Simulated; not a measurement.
# AlBrClF with the probe Cl-: a probe moved round a molecule

Aim: map the energy of AlBrClF (SMILES [F][Al]([Cl])[Br]) with the probe Cl- over two coordinates, and find its wells, ridges and stiffness.

Program: an electronic-structure code. Level of theory: RHF/def2-SVPD. These are calculated values, not measurements.

### 1 Where the work starts

4 atoms, charge 0, spin multiplicity 1.

Atoms are counted from 1 here; the program's logs count them from 0.

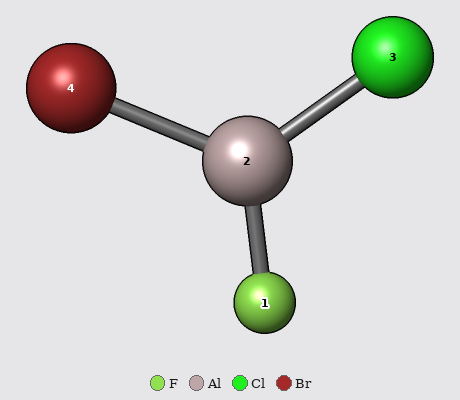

As it starts; colours as in the key; atoms are numbered from 1 in the order of the file.

Coordinates:

```
atom     x (Å)     y (Å)     z (Å)
  F1   0.28035   0.54515   1.67025
 Al2   0.04780   0.00025   0.09906
 Cl3   1.16812  -1.64260  -0.57669
 Br4  -1.44067   1.03689  -1.21292
```

### 2 The minimum at this level

Input file input.yaml:

```yaml
crystal:
  periodic: [false, false, false]
  atoms:
    - { symbol: F, position_ang: [0.280353, 0.545155, 1.670253] }
    - { symbol: Al, position_ang: [0.047802, 0.000254, 0.099059] }
    - { symbol: Cl, position_ang: [1.168118, -1.6426, -0.576688] }
    - { symbol: Br, position_ang: [-1.440674, 1.036892, -1.212924] }
basis:
  gaussian: { orbitals: def2-SVPD }
hamiltonian:
  xc: hf
output:
  forces: true
relax:
  f_tol: 0.003
  max_steps: 120
```

The run is started by

```console
$ dft run input.yaml --threads 1 --pin off --max-ram 2560MiB --backend cpu --events-out ev --progress --plain --runs-dir out
```

Standard output (excerpt; [...] marks lines left out):

```text
Warning: RAYON_NUM_THREADS=1 ignored (pool sized by the plan → 1); use --threads N
[...]
Functional definition: HF
[...]
1128 factors; integrals over basis functions are off by at most 3.6e-4 eV
[...]
mean field -91781.28423207 eV, -3372.8999839398 hartree, gradient 1.6e-5 eV, S^2 0.000000; 0 other end points of the search recorded, 0 dependent functions left out
[...]
reference -91781.28423207 eV, -3372.8999839398 hartree; 37, 37 occupied and 78, 78 virtual orbitals, 1128 factors
relax step   1: F+E_penalty+E_count = -91781.28423207 eV  Δ(F+E_penalty+E_count) = +0.000e0 eV  max|allowed force component| = 1.080e0 eV/Å  Δτ_max = 0.0000 Å  (34 SCF iters, accepted)
[...]
relax step   3: F+E_penalty+E_count = -91781.30940415 eV  Δ(F+E_penalty+E_count) = -6.584e-3 eV  max|allowed force component| = 2.343e-2 eV/Å  Δτ_max = 0.0157 Å  (34 SCF iters, accepted)
[...]
relax step   4: F+E_penalty+E_count = -91781.30945105 eV  Δ(F+E_penalty+E_count) = -4.690e-5 eV  max|allowed force component| = 2.853e-3 eV/Å  Δτ_max = 0.0026 Å  (25 SCF iters, accepted)
1128 factors; integrals over basis functions are off by at most 3.6e-4 eV
[...]
mean field -91781.30945105 eV, -3372.9009107203 hartree, gradient 1.9e-5 eV, S^2 0.000000; 1 other end points of the search recorded, 0 dependent functions left out
[...]
reference -91781.30945105 eV, -3372.9009107203 hartree; 37, 37 occupied and 78, 78 virtual orbitals, 1128 factors
Total energy: -91781.30945105 eV, -3372.9009107203 hartree
Atom 0 at     0.276712     0.534249     1.640344 Å, force    -0.001351     0.000467    -0.000146 eV/Å
Atom 1 at     0.049369     0.000473     0.104811 Å, force     0.002356     0.001370     0.002853 eV/Å
Atom 2 at     1.163450    -1.630674    -0.564623 Å, force    -0.000162    -0.001602    -0.001867 eV/Å
Atom 3 at    -1.433931     1.035653    -1.200832 Å, force    -0.000843    -0.000235    -0.000840 eV/Å
Dipole moment:    -0.050305    -0.003822    -0.118006 e Å
```

It took 13 s on 1 thread of Intel Xeon Platinum 8488C (Sapphire Rapids), shared host; peak memory 0.28 GiB.

Step by step:

```
step  energy from step 1 (eV)  largest force component (eV/Å)
   1                   0.0000                          1.0801
   2                  -0.0186                          0.6034
   3                  -0.0252                          0.0234
   4                  -0.0252                          0.0029
```

Distances of close pairs at the start and the end, largest changes first:

```
   bond  before (Å)  after (Å)  change (Å)
 F1–Al2       1.679      1.641      -0.038
Al2–Cl3       2.100      2.086      -0.015
Al2–Br4       2.239      2.231      -0.008
```

### 3 Reference: Cl− by itself, as typed

Input file input.yaml:

```yaml
crystal:
  periodic: [false, false, false]
  atoms:
    - { symbol: Cl, position_ang: [0.0, 0.0, 0.0] }
total_charge: -1
basis:
  gaussian: { orbitals: def2-SVPD }
hamiltonian:
  xc: hf
```

The run is started by

```console
$ dft run input.yaml --threads 1 --pin off --max-ram 2560MiB --backend cpu --events-out ev --progress --plain --runs-dir out
```

Standard output:

```text
Warning: RAYON_NUM_THREADS=1 ignored (pool sized by the plan → 1); use --threads N
Engine: dft, x86_64-unknown-linux-gnu
Functional definition: HF
  exchange = exact_x
  correlation = 0
148 factors; integrals over basis functions are off by at most 1.5e-4 eV
mean field evaluation 1: about -12501.1619 eV, gradient 1.1e1 eV
mean field evaluation 2: about -12501.1780 eV, gradient 1.1e1 eV
mean field evaluation 4: about -12501.4301 eV, gradient 1.7e-1 eV
mean field evaluation 8: about -12501.4314 eV, gradient 7.9e-4 eV
mean field -12501.43135798 eV, -459.4191286311 hartree, gradient 2.3e-5 eV, S^2 0.000000; 0 other end points of the search recorded, 0 dependent functions left out
reference -12501.43135798 eV, -459.4191286311 hartree; 9, 9 occupied and 18, 18 virtual orbitals, 148 factors
Total energy: -12501.43135798 eV, -459.4191286311 hartree
```

It took 0.07 s on 1 thread of Intel Xeon Platinum 8488C (Sapphire Rapids), shared host; peak memory 0.075 GiB.

### 4 Setting up the map

The probe is moved over a plane parallel to the molecule's main plane, 2.70 Å above it (x and y are the axes of that plane, centred on the molecule).

- x of the probe's Cl atom: 13 values from −3.48 to 3.48 Å
- y of the probe's Cl atom: 11 values from −2.90 to 2.90 Å

Nothing else is relaxed (molecule and probe rigid). Energies count from molecule and probe far apart, each relaxed in its own basis (no counterpoise correction). Points are written as (first, second).

The probe Cl- moves over a plane: parallel to the molecule's main plane, 2.70 Å above it. The molecule is turned into the frame of its main axes, as the inputs below show.

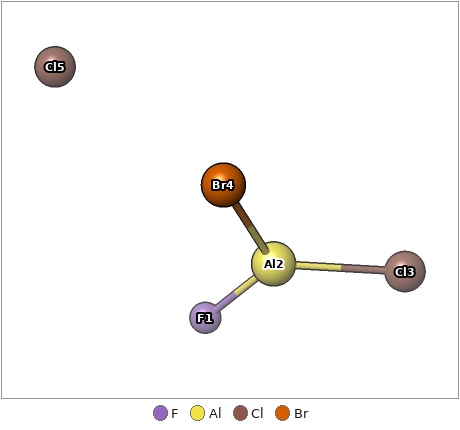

The geometry at (3.48 Å, −1.16 Å).

Below, 3 of the grid's runs; all are launched alike.

### 5 Point (0.00 Å, 0.00 Å)

Input file input.yaml:

```yaml
crystal:
  periodic: [false, false, false]
  atoms:
    - { symbol: F, position_ang: [-0.235325, -1.738635, -0.000111] }
    - { symbol: Al, position_ang: [-0.042368, -0.108534, 0.000285] }
    - { symbol: Cl, position_ang: [-1.740869, 1.101861, -9.0e-05] }
    - { symbol: Br, position_ang: [2.018562, 0.745309, -8.4e-05] }
    - { symbol: Cl, position_ang: [0.0, 0.0, 2.7] }
total_charge: -1
basis:
  gaussian: { orbitals: def2-SVPD }
hamiltonian:
  xc: hf
output:
  forces: true
```

The run is started by

```console
$ dft run input.yaml --threads 1 --pin off --max-ram 2560MiB --backend cpu --events-out ev --progress --plain --runs-dir out
```

Standard output (excerpt; [...] marks lines left out):

```text
Warning: RAYON_NUM_THREADS=1 ignored (pool sized by the plan → 1); use --threads N
[...]
Functional definition: HF
[...]
1316 factors; integrals over basis functions are off by at most 4.5e-4 eV
[...]
mean field -104284.18193527 eV, -3832.3729997639 hartree, gradient 4.4e-5 eV, S^2 0.000000; 0 other end points of the search recorded, 0 dependent functions left out
[...]
reference -104284.18193527 eV, -3832.3729997639 hartree; 46, 46 occupied and 96, 96 virtual orbitals, 1316 factors
Total energy: -104284.18193527 eV, -3832.3729997639 hartree
Atom 0 at    -0.235325    -1.738635    -0.000111 Å, force    -0.078204    -0.683997    -1.079627 eV/Å
Atom 1 at    -0.042368    -0.108534     0.000285 Å, force    -0.002431    -0.041788     3.875877 eV/Å
Atom 2 at    -1.740869     1.101861    -0.000090 Å, force    -0.751687     0.530665    -1.042374 eV/Å
Atom 3 at     2.018562     0.745309    -0.000084 Å, force     0.901066     0.366914    -1.035437 eV/Å
Atom 4 at     0.000000     0.000000     2.700000 Å, force    -0.068744    -0.171794    -0.718439 eV/Å
Dipole moment:     0.405069     0.285772    -1.333359 e Å
```

Wall time 3.9 s (1 thread of Intel Xeon Platinum 8488C (Sapphire Rapids), shared host); peak memory 0.36 GiB.

Energy on the map's scale: −139 kJ/mol.

### 6 Grid point (3.48 Å, −1.16 Å)

input.yaml: that of step 5 with these lines changed.

```diff
@@ -7,3 +7,3 @@
     - { symbol: Br, position_ang: [2.018562, 0.745309, -8.4e-05] }
-    - { symbol: Cl, position_ang: [0.0, 0.0, 2.7] }
+    - { symbol: Cl, position_ang: [3.48, -1.16, 2.7] }
 total_charge: -1
```

The run is started by

```console
$ dft run input.yaml --threads 1 --pin off --max-ram 2560MiB --backend cpu --events-out ev --progress --plain --runs-dir out
```

Standard output (excerpt; [...] marks lines left out):

```text
Warning: RAYON_NUM_THREADS=1 ignored (pool sized by the plan → 1); use --threads N
[...]
Functional definition: HF
[...]
1316 factors; integrals over basis functions are off by at most 4.6e-4 eV
[...]
mean field -104282.84775713 eV, -3832.3239696214 hartree, gradient 7.4e-5 eV, S^2 0.000000; 0 other end points of the search recorded, 0 dependent functions left out
[...]
reference -104282.84775713 eV, -3832.3239696214 hartree; 46, 46 occupied and 96, 96 virtual orbitals, 1316 factors
Total energy: -104282.84775713 eV, -3832.3239696214 hartree
Atom 0 at    -0.235325    -1.738635    -0.000111 Å, force    -0.331341    -0.054571    -0.188345 eV/Å
Atom 1 at    -0.042368    -0.108534     0.000285 Å, force     1.160288    -0.105090     0.397336 eV/Å
Atom 2 at    -1.740869     1.101861    -0.000090 Å, force    -0.382206     0.143892    -0.043258 eV/Å
Atom 3 at     2.018562     0.745309    -0.000084 Å, force    -0.429726     0.063776    -0.293173 eV/Å
Atom 4 at     3.480000    -1.160000     2.700000 Å, force    -0.017015    -0.048006     0.127440 eV/Å
Dipole moment:    -2.064871     1.212069    -1.972177 e Å
```

Wall time 3.9 s (1 thread of Intel Xeon Platinum 8488C (Sapphire Rapids), shared host); peak memory 0.36 GiB.

Energy on the map's scale: −10 kJ/mol.

### 7 Point (−2.90 Å, 2.32 Å)

input.yaml: that of step 6 with these lines changed.

```diff
@@ -7,3 +7,3 @@
     - { symbol: Br, position_ang: [2.018562, 0.745309, -8.4e-05] }
-    - { symbol: Cl, position_ang: [3.48, -1.16, 2.7] }
+    - { symbol: Cl, position_ang: [-2.9, 2.32, 2.7] }
 total_charge: -1
```

The run is started by

```console
$ dft run input.yaml --threads 1 --pin off --max-ram 2560MiB --backend cpu --events-out ev --progress --plain --runs-dir out
```

Standard output (excerpt; [...] marks lines left out):

```text
Warning: RAYON_NUM_THREADS=1 ignored (pool sized by the plan → 1); use --threads N
[...]
Functional definition: HF
[...]
1316 factors; integrals over basis functions are off by at most 4.6e-4 eV
[...]
mean field -104282.71329001 eV, -3832.3190280461 hartree, gradient 7.0e-5 eV, S^2 0.000000; 0 other end points of the search recorded, 0 dependent functions left out
[...]
reference -104282.71329001 eV, -3832.3190280461 hartree; 46, 46 occupied and 96, 96 virtual orbitals, 1316 factors
Total energy: -104282.71329001 eV, -3832.3190280461 hartree
Atom 0 at    -0.235325    -1.738635    -0.000111 Å, force     0.217921    -0.352953    -0.060037 eV/Å
Atom 1 at    -0.042368    -0.108534     0.000285 Å, force    -1.143922     0.701984     0.232621 eV/Å
Atom 2 at    -1.740869     1.101861    -0.000090 Å, force     0.696334    -0.498084    -0.537048 eV/Å
Atom 3 at     2.018562     0.745309    -0.000084 Å, force     0.368117    -0.004570    -0.052153 eV/Å
Atom 4 at    -2.900000     2.320000     2.700000 Å, force    -0.138450     0.153622     0.416617 eV/Å
Dipole moment:     2.559703    -1.311188    -1.973158 e Å
```

Run time: 3.8 s. Hardware: 1 thread of Intel Xeon Platinum 8488C (Sapphire Rapids), shared host; peak memory 0.35 GiB.

On the map this point reads 2.7 kJ/mol.

### 8 Energy over the grid

143 points were computed. Energies in kJ/mol, from molecule and probe far apart, each relaxed in its own basis (no counterpoise correction):

```tsv
y of the probe's Cl atom (Å) ↓, x of the probe's Cl atom (Å) →	−3.48	−2.90	−2.32	−1.74	−1.16	−0.58	0.00	0.58	1.16	1.74	2.32	2.90	3.48
2.90	−6	−4	−2	−3	−9	−17	−23	−22	−17	−11	−9	−9	−11
2.32	−3	3	10	11	−2	−20	−32	−28	−14	−1	3	−2	−9
1.74	0	12	27	29	6	−29	−48	−38	−7	21	27	13	−2
1.16	2	16	34	33	−4	−54	−78	−58	−4	43	53	31	5
0.58	−1	9	19	8	−37	−92	−115	−87	−21	41	57	35	8
0.00	−6	−4	−7	−29	−74	−121	−139	−112	−50	9	32	21	3
−0.58	−10	−15	−26	−49	−84	−118	−131	−112	−69	−24	−1	0	−5
−1.16	−11	−18	−28	−45	−65	−82	−91	−85	−63	−37	−20	−12	−10
−1.74	−9	−14	−21	−29	−35	−40	−45	−47	−43	−32	−22	−15	−11
−2.32	−6	−9	−12	−14	−13	−12	−15	−20	−23	−21	−17	−12	−9
−2.90	−2	−3	−4	−4	−2	−1	−2	−7	−10	−11	−10	−8	−6
```

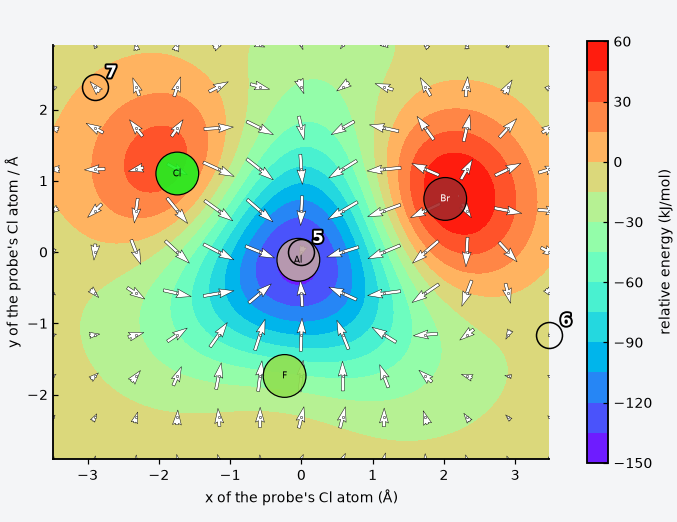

The map; numbers mark the steps of this session that print a point's run. Drawn: filled contours, dots at the grid points, arrows along the force (downhill), longer where it is stronger, labelled circles for the molecule's atoms, projected on the plane. Between grid points the surface is interpolated.

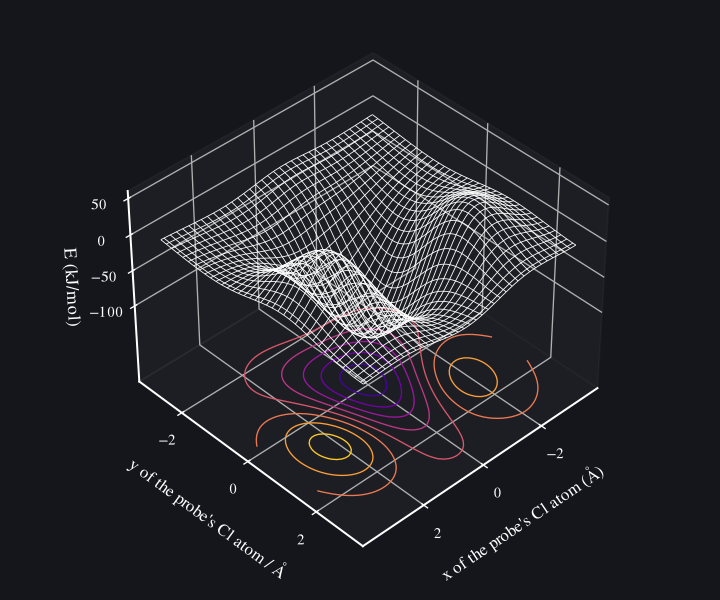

The same map in relief. Drawn: a relief with its contours projected below. Between grid points the surface is interpolated.

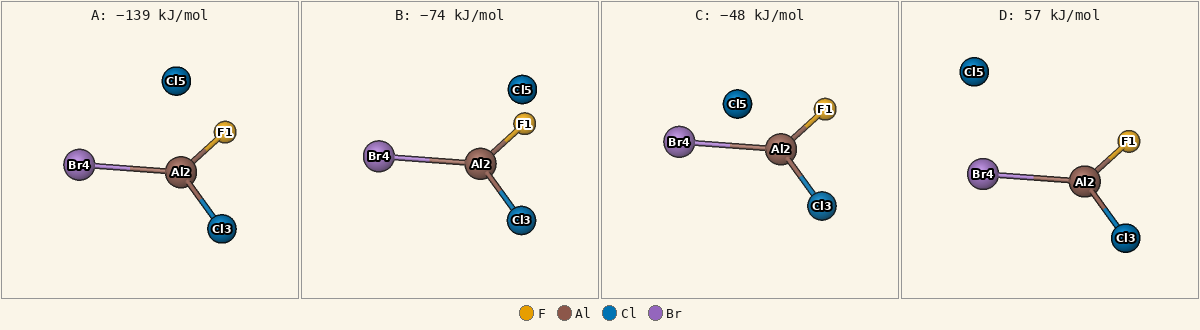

Structures on the grid, at one scale: A at (0.00 Å, 0.00 Å); B at (−1.16 Å, 0.00 Å); C at (0.00 Å, 1.74 Å); D at (2.32 Å, 0.58 Å).

The largest force on an atom (eV/Å) at each point:

| y of the probe's Cl atom (Å) ↓, x of the probe's Cl atom (Å) → | −3.48 | −2.90 | −2.32 | −1.74 | −1.16 | −0.58 | 0.00 | 0.58 | 1.16 | 1.74 | 2.32 | 2.90 | 3.48 |
| --- | --- | --- | --- | --- | --- | --- | --- | --- | --- | --- | --- | --- | --- |
| 2.90 | 1.11 | 1.21 | 1.27 | 1.29 | 1.27 | 1.24 | 1.20 | 1.16 | 1.13 | 1.14 | 1.14 | 1.11 | 1.05 |
| 2.32 | 1.23 | 1.36 | 1.46 | 1.55 | 1.53 | 1.57 | 1.57 | 1.49 | 1.39 | 1.35 | 1.34 | 1.29 | 1.20 |
| 1.74 | 1.33 | 1.49 | 2.06 | 2.47 | 2.31 | 2.07 | 2.14 | 1.99 | 1.85 | 2.17 | 2.02 | 1.47 | 1.33 |
| 1.16 | 1.39 | 1.63 | 2.52 | 3.12 | 2.97 | 2.74 | 2.87 | 2.63 | 2.77 | 3.25 | 2.95 | 2.07 | 1.42 |
| 0.58 | 1.41 | 1.62 | 2.36 | 2.97 | 2.89 | 3.39 | 3.52 | 3.24 | 3.15 | 3.65 | 3.26 | 2.25 | 1.45 |
| 0.00 | 1.40 | 1.64 | 1.99 | 2.56 | 3.26 | 3.76 | 3.88 | 3.60 | 2.96 | 3.05 | 2.68 | 1.86 | 1.41 |
| −0.58 | 1.35 | 1.62 | 2.03 | 2.62 | 3.30 | 3.78 | 3.89 | 3.63 | 3.02 | 2.29 | 1.77 | 1.51 | 1.33 |
| −1.16 | 1.28 | 1.54 | 1.92 | 2.43 | 2.98 | 3.39 | 3.51 | 3.28 | 2.78 | 2.17 | 1.70 | 1.42 | 1.23 |
| −1.74 | 1.19 | 1.42 | 1.72 | 2.09 | 2.47 | 2.75 | 2.83 | 2.68 | 2.33 | 1.91 | 1.55 | 1.30 | 1.12 |
| −2.32 | 1.09 | 1.28 | 1.51 | 1.75 | 1.98 | 2.15 | 2.19 | 2.10 | 1.89 | 1.62 | 1.37 | 1.17 | 1.01 |
| −2.90 | 0.98 | 1.14 | 1.31 | 1.48 | 1.63 | 1.72 | 1.74 | 1.68 | 1.55 | 1.37 | 1.19 | 1.03 | 0.90 |

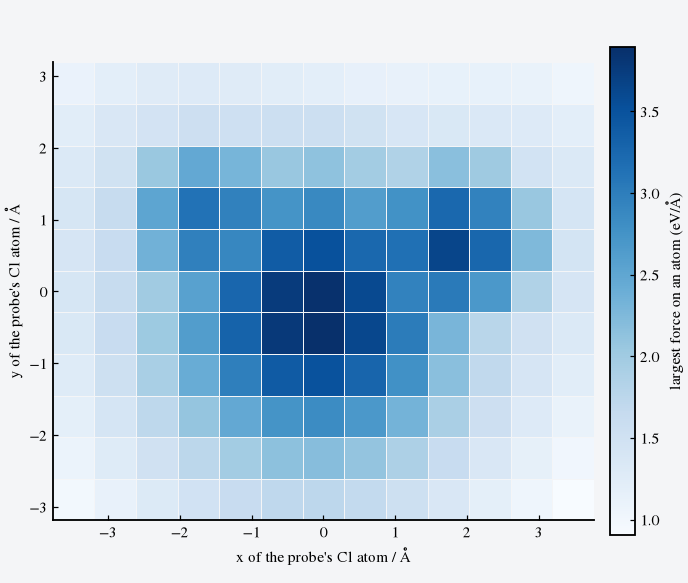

The largest force on an atom over the grid. Drawn: one coloured cell a grid point.

### 9 Outcome

| quantity | value |
| --- | --- |
| lowest point | (0.00 Å, 0.00 Å) [nearest 1 Al at 2.70 Å], −139 kJ/mol |
| highest computed point | (2.32 Å, 0.58 Å), 196 kJ/mol above the lowest |
| largest force on an atom (eV/Å) | 0.90 at (3.48 Å, −2.90 Å) to 3.89 at (0.00 Å, −0.58 Å); 3.88 at the lowest point |
| time for the whole task | 10 min on 1 thread, shared host |

What this shows: The lowest computed point is at (0.00 Å, 0.00 Å) [nearest 1 Al at 2.70 Å], −139 kJ/mol from molecule and probe far apart, each relaxed in its own basis (no counterpoise correction). The grid is coarse, so the lowest point of the scanned range may lie between grid points; coordinates that were held can hide deeper minima. No other kind of well shows on this grid. The highest computed point, (2.32 Å, 0.58 Å) [nearest 1 Br at 2.72 Å], lies 196 kJ/mol above the lowest. Near the minimum the curvatures are about 1.1 and 1.4 eV/Å² along the soft and the stiff direction. No counterpoise correction was made, so wells between separate parts tend to come out somewhat too deep.
